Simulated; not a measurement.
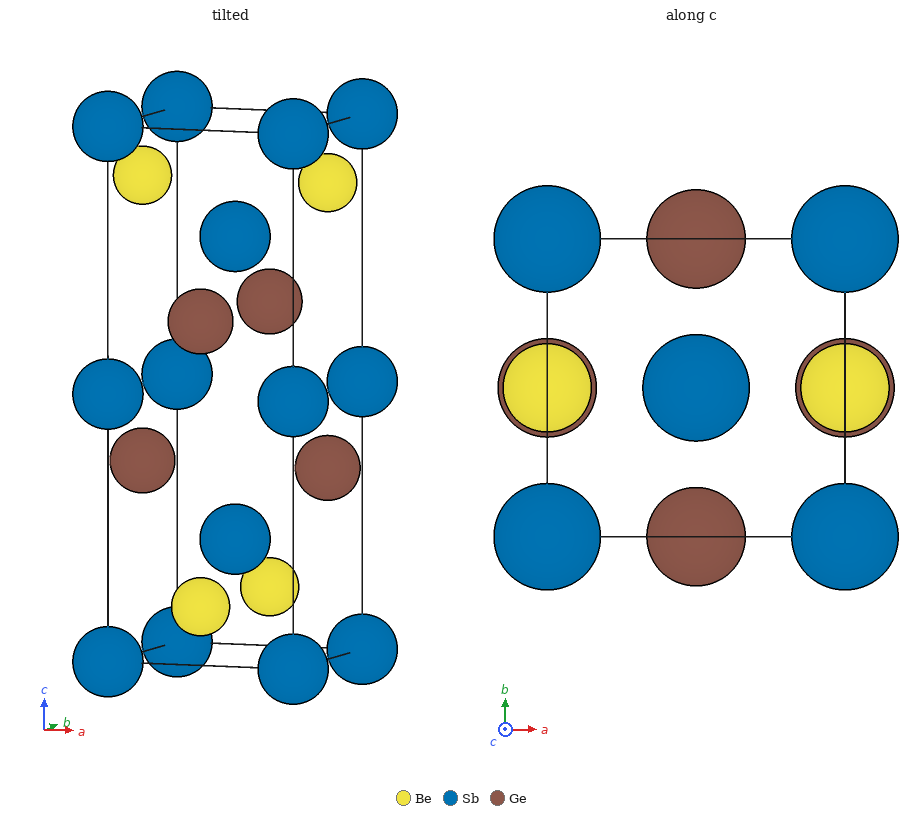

The crystal in a spheres-only representation, seen slightly off an axis and along the c axis. The frame is the conventional unit cell; atoms at its boundary are shown with their periodic copies.

BeGeSb₂, space group P-4m2 (No. 115), a = 4.232 Å, b = 4.232 Å, c = 11.528 Å, α = 90.00°, β = 90.00°, γ = 90.00°. Origin of the cell: a structure type filled with these elements by a generator (whether the compound takes this form wasn't checked). Earlier steps of the study may have refined or changed the cell and positions. It went into a calculation with the program.

This one geometry was computed with an electronic-structure code (DFT, plane waves, PAW) at three levels of theory: PBE with spin-orbit coupling, r2SCAN and PBE. It was relaxed beforehand with r2SCAN.

Q: How does the band gap change with the level of theory?

A: All levels give a metal.

Q: Collect the results in a table.

A:
| level | cutoff (eV) | k-mesh of the run's cell | gap (eV) | pressure (GPa) |
| --- | --- | --- | --- | --- |
| PBE with spin-orbit coupling | 420 | 6×6×2 | metal | 1.3 |
| r2SCAN | 500 | 6×6×2 | metal | 0.0 |
| PBE | 420 | 6×6×2 | metal | 1.3 |

Gaps are taken on the k-mesh, the band path or extra points of each run.

Cost: 3 timed runs behind this (inputs of 8 atoms) took 8.9 to 26 s of wall time each, on 2 threads of AMD EPYC 7R13 (Zen 3), plus one NVIDIA H100 GPU for one of the runs. Among them: r2SCAN single point, 22 s on 2 threads; PBE band structure, 26 s on 2 threads. Each time covers all that its run computed. The hosts were shared, so the times are rough. The program was a development build.
